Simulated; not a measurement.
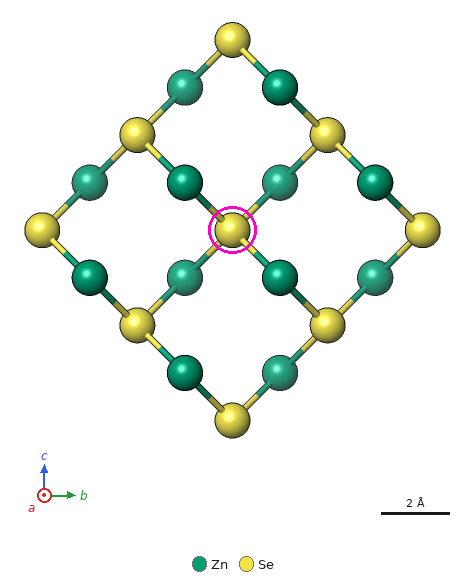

Perfect ZnSe. A ball-and-stick model of the atoms within 6.0 Å of one point, in a slice 4.2 Å thick across the line of sight, seen along the a axis.

All numbers below come from DFT, HSE06, PAW, plane waves. (plane-wave cutoff 420 eV; k-point mesh 1 × 1 × 1; mesh shifted by (0.25, 0.25, 0.25); no spin polarisation) Fermi-Dirac smearing of 0.01 eV. A uniform background neutralises the charged cell. The axes drawn are those of the host's conventional cell.

A selenium atom is replaced by arsenic at the ringed place, in charge state −1. The supercell has 64 sites, and the atoms are relaxed at the host's cell.

> Predict the relaxed surroundings of the defect.

In the host the Se atom has 4 Zn at 2.44 Å; the As atom ends with 4 Zn at 2.35 Å. Of the host's atoms, a zinc atom moves furthest from its site, by 0.09 Å.

The relaxed defect, seen from the same direction:

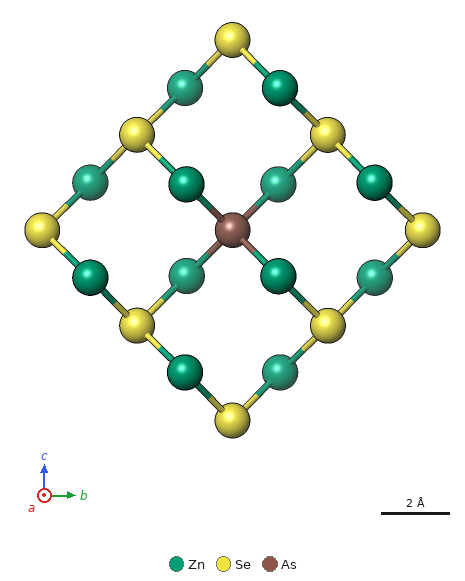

Limits of the set-up: the cell is charged, on a uniform background, and energies carry no finite-size correction.

Time and hardware: the HSE06 relaxation behind this (64 atoms in its input) took 49 s on one NVIDIA GB200 GPU, with 8 threads of Arm Neoverse V2. The machine was shared, so the time is rough. The program was a development build.
